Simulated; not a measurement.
```sh
dft run in.yaml --threads 2 --pin off --events-out ev --progress --plain --max-ram 4352MiB
```

```yaml
crystal:
  periodic: [false, false, false]
  atoms:
    - {symbol: Cl, position_ang: [-2.134136, -1.390210, 1.096707]}
    - {symbol: B, position_ang: [-0.920316, -0.470768, 0.252543]}
    - {symbol: C, position_ang: [0.475969, -0.180749, 0.570548]}
    - {symbol: Al, position_ang: [-0.303163, 0.638064, -1.232012]}
    - {symbol: H, position_ang: [1.207045, 0.417854, -0.014407]}
    - {symbol: H, position_ang: [1.008564, -0.526222, 1.456745]}
    - {symbol: H, position_ang: [0.666037, 1.512031, -2.130114]}
basis:
  gaussian: {orbitals: def2-TZVPP}
hamiltonian: {xc: pbe0, dispersion: d4}
output: {orbitals: {seedname: orbitals}}
```

What structure does this define?

It has 7 atoms: 1 carbon, 3 hydrogen, 1 aluminium, 1 boron and 1 chlorine (CH₃AlBCl). As SMILES it reads `Cl[B]1[CH2][AlH]1`. This geometry has Cs symmetry. All atoms lie on one plane.

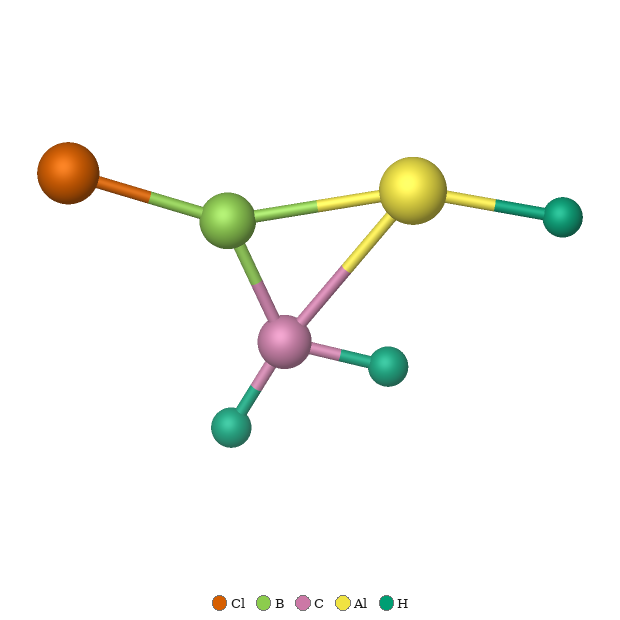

Time and hardware: the PBE0-D4/def2-TZVPP run behind this (7 atoms in its input) needed 3 s of wall time on 2 threads of Arm Neoverse V1. The host was shared, so the time is rough. The program was a development build.
